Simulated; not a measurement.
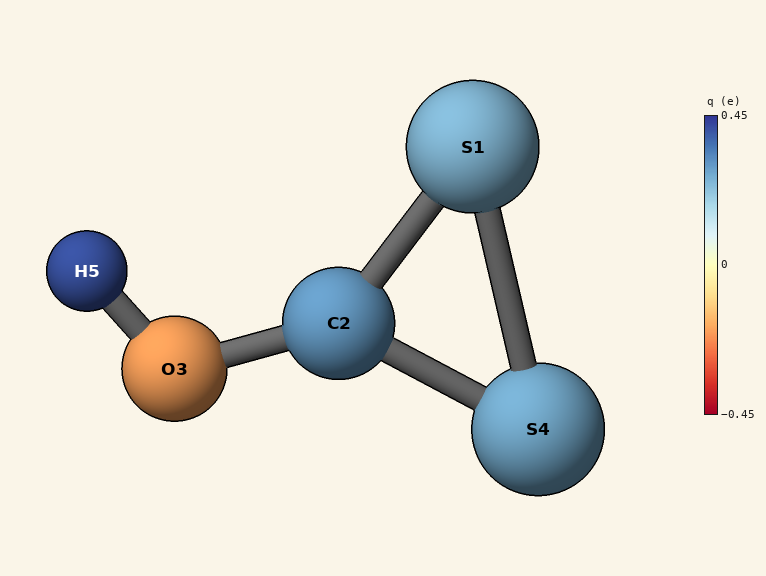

Atoms are coloured by their Mulliken charges. The species has charge +1 and is a spin singlet. The geometry was computed by an optimisation with PBE0-D4/def2-TZVP. No frequency run is at hand to confirm it as a minimum. Properties computed with RKS PBE0-D4/def2-TZVP.

Which atom carries the highest charge (most positive or least negative)?

Answer. H5 (0.41 e).

And the lowest?

Answer. O3 (−0.19 e).

List the Mulliken charges.

| atom | value (e) |
| --- | --- |
| S1 | 0.24 |
| C2 | 0.29 |
| O3 | −0.19 |
| S4 | 0.26 |
| H5 | 0.41 |

Mulliken values depend strongly on the basis set and can even reverse the polarity of a bond.

Time and hardware: the PBE0-D4/def2-TZVP run behind this (5 atoms in its input) took 18 s of wall time on 2 threads of Arm Neoverse V1. The host was shared, so the time is rough. The program was a development build.
